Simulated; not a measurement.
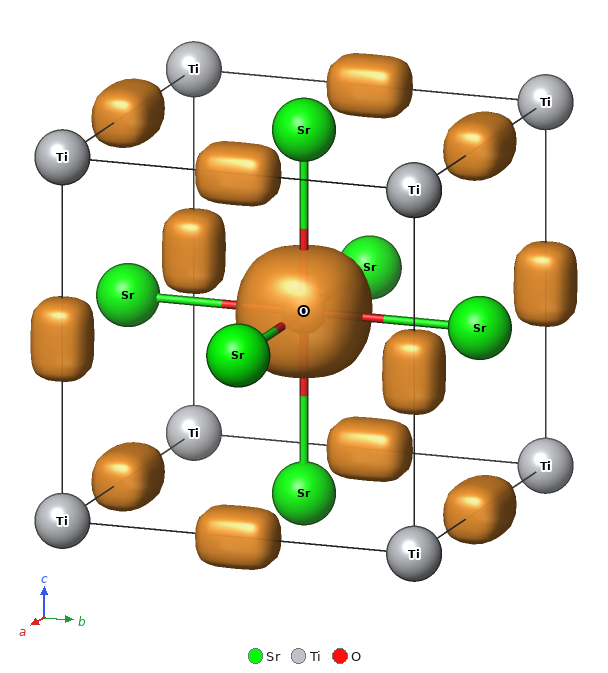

Figure. Sr₃TiO. Isosurface of the ELF at 0.65 (orange), seen slightly off an axis. Core shells and regions of very low density are left out. Sticks mark near contacts.

Space group Pm-3m; spin-polarised.

The calculation used DFT PBE, scalar-relativistic, plane waves, PAW.

> What do the ELF domains correspond to?

At this value the surface marks out one region wrapped around O (its valence shell) and three pockets between the atoms, centred on no nucleus (multi-centre or interstitial), counted in one cell of 5 atoms. Any copies at cell faces, edges or corners count once.

Values along some short contacts:
Sr–O (2.64 Å): the ELF is about 0.05 at the midpoint: no shared electron pair shows on this line. Sr–Ti (3.73 Å): the ELF is about 0.35 at the midpoint; no localised pair shows between them.

Cost: a run of the PBE cell relaxation behind this (5 atoms in its input) took 44 s (wall time) on 2 threads of Arm Neoverse V2, with a peak memory of 0.57 GiB. The host was shared, and the program was a development build.
